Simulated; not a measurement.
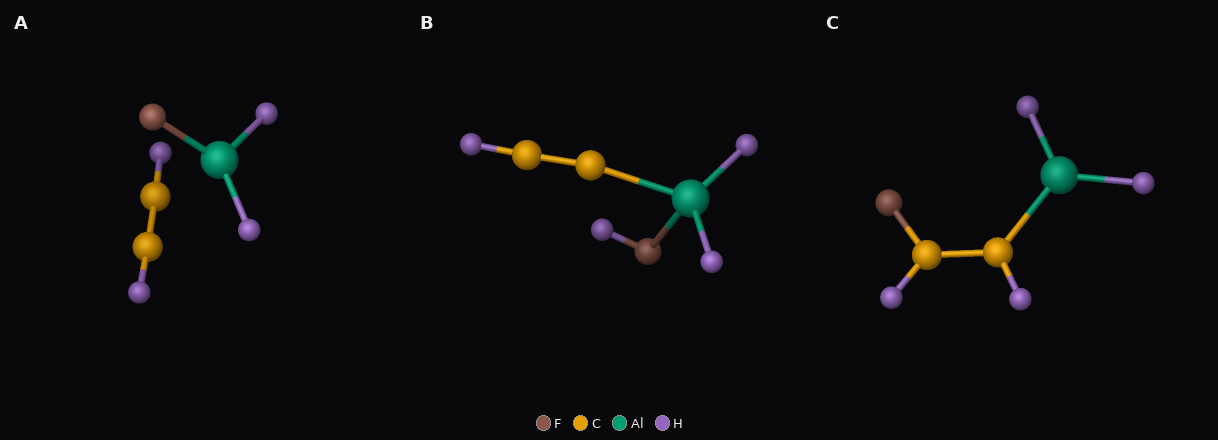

3 stationary structures of one formula. Geometries: PBE0-D4/def2-TZVP. Electronic energies: RHF-CCSD(T) (frozen core)/def2-TZVPP, without zero-point energy. No frequency run is at hand to confirm each as a minimum. Each is one conformer, not always the lowest.

Which structure is the most stable?

Answer. A is lowest (Cs); C lies 22.4 kcal/mol above it (Cs), B lies 26.2 kcal/mol above it (Cs).

Run times: 3 timed runs behind this (CCSD(T)/def2-TZVPP; inputs of 8 atoms) needed 60 to 61 s of wall time each, on 2 threads of Arm Neoverse V1. The hosts were shared, and the program was a development build.
